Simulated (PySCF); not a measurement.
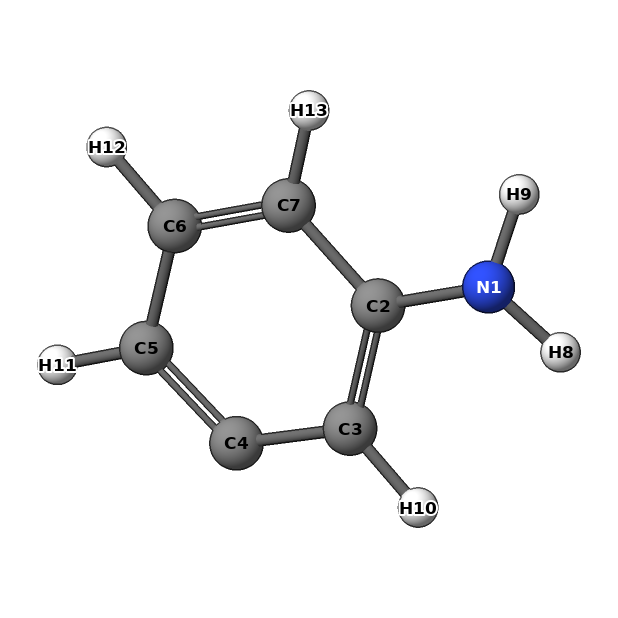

The questions are on Mulliken spin populations. Charge 0, doublet. Computed geometry: GFN2-xTB optimisation. No frequency run is at hand to confirm it as a minimum. Level of theory: UKS B3LYP, pcH-1 on C H N, non-relativistic (PySCF 2.14.0).

List the Mulliken spin populations.

| atom | value (e) |
| --- | --- |
| N1 | 0.01 |
| C2 | 0.06 |
| C3 | −0.08 |
| C4 | 1.01 |
| C5 | −0.07 |
| C6 | 0.06 |
| C7 | −0.04 |
| H8 | 0.00 |
| H9 | 0.00 |
| H10 | 0.02 |
| H11 | 0.02 |
| H12 | 0.01 |
| H13 | 0.00 |

Mulliken values depend strongly on the basis set.

Time and hardware: the PySCF run behind this (13 atoms in its input) took 20 s on one thread of AMD EPYC 9R45, with a peak memory of 0.86 GiB. The host was shared with other jobs.
